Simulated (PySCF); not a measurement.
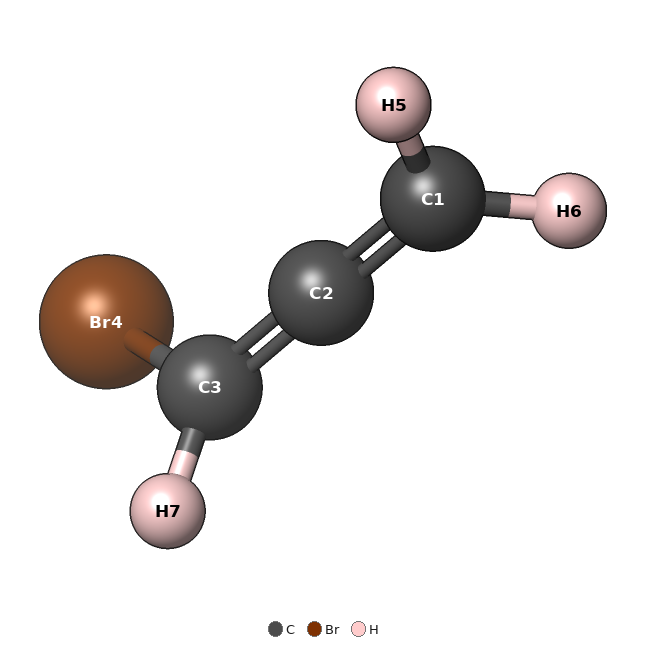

Numbered structure. The geometry was computed by an optimisation with PBE0-D3(BJ)/def2-SVP. No frequency run is at hand to confirm it as a minimum.

Give the bond lengths.

```csv
bond,length (Å),order
C1–C2,1.307,double
C1–H5,1.096,single
C1–H6,1.096,single
C2–C3,1.305,double
C3–Br4,1.890,single
C3–H7,1.093,single
```

The PBE0-D3(BJ)/def2-SVP geometry optimisation behind this (7 atoms in its input) needed 14 s on one thread (processor not recorded).
